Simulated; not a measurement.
## Electronic structure of CHClSi2 in real space

```xyz
5

C     0.1357   -0.2232   -0.2632
Cl    2.6879   -0.7953    1.3436
Si   -1.2889    0.3421   -1.0429
Si    1.2149    0.6921    0.9661
H     0.5250   -1.2390   -0.4594
```

Geometry: r2SCAN-D4/def2-SVP.

All numbers below come from an electronic-structure code, isolated molecule in a Gaussian basis; Kohn-Sham density functional theory, functional PBE0.

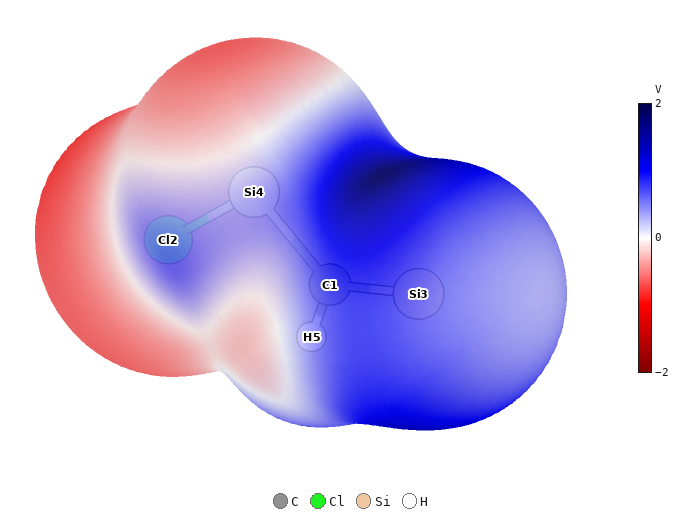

Figure 1. The molecular electrostatic potential painted on the density surface at 0.001 e/bohr³, seen at a tilt; red is negative and blue positive.

Q: Where is the surface potential most negative and most positive?

A: The most negative region (about −0.8 V) lies over Cl2, the most positive (about +1.8 V) over Si3.

Q: What dipole moment does the calculation give?

A: Its dipole moment is 3.42 D.

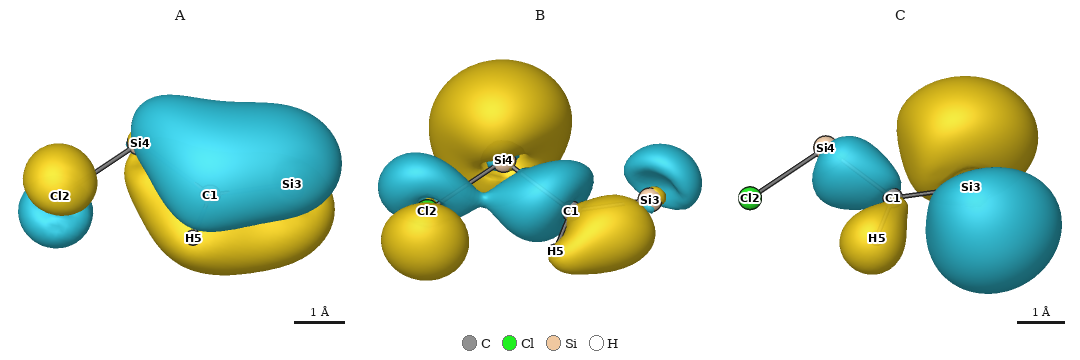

Figure 2. Three frontier orbitals at ±0.08 Å⁻³ᐟ² (yellow and cyan are the two phases), in no order.

Q: Which picture is the HOMO−1, the HOMO and the LUMO?

A: A is the HOMO−1 (−7.56 eV). It lies mainly on C1 (about 45 %), Si3 (about 35 %), Si4 (about 15 %) and Cl2 (about 5 %); it changes sign across the molecular plane (π type); π-bonding across C1–Si3; π-antibonding (a node) across Cl2–Si4. B is the HOMO (−6.65 eV). By Hirshfeld shares it lies mainly on Si4 (about 60 %), Cl2 (about 15 %), C1 (about 15 %) and Si3 (about 10 %); it is symmetric in the molecular plane (an in-plane orbital: σ, lone-pair or in-plane π type). C is the LUMO (−3.18 eV). Its weight (Hirshfeld) is mainly on Si3 (about 80 %), C1 (about 10 %) and Si4 (about 5 %); it is symmetric in the molecular plane (an in-plane orbital: σ, lone-pair or in-plane π type).

Q: What is the HOMO–LUMO gap?

A: 3.47 eV between the orbital energies.

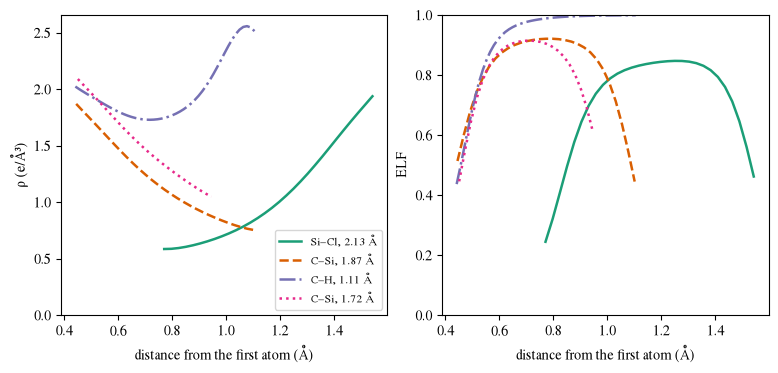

Figure 3. Total electron density and electron localisation function along straight lines between neighbouring atoms. The curves leave out the atomic cores.

Q: Compare the contacts.

A: Si–Cl (2.13 Å): ρ at the midpoint is about 0.78 e/Å³; the ELF peaks at about 0.85 between the atoms: a polar covalent bond.
C–Si (1.87 Å): the density is about 0.89 e/Å³ at the midpoint; the ELF peaks at about 0.90 between the atoms: localised, covalent bonding.
C–H (1.11 Å): ρ at the midpoint is about 1.9 e/Å³; the ELF climbs to about 1 towards the hydrogen, as it does in any bond to H (an ordinary covalent bond to hydrogen).
C–Si (1.72 Å): ρ at the midpoint is about 1.2 e/Å³; the ELF peaks at about 0.90 between the atoms: a covalent bond.

The run behind this (5 atoms in its input) took 9.9 s of wall time on one thread of Arm Neoverse V1. The command was `dft run input.yaml --threads 1 --pin off --max-ram 2610MiB --events-out events.jsonl --progress --plain --runs-dir runs`. The host was shared, and the program was a development build.
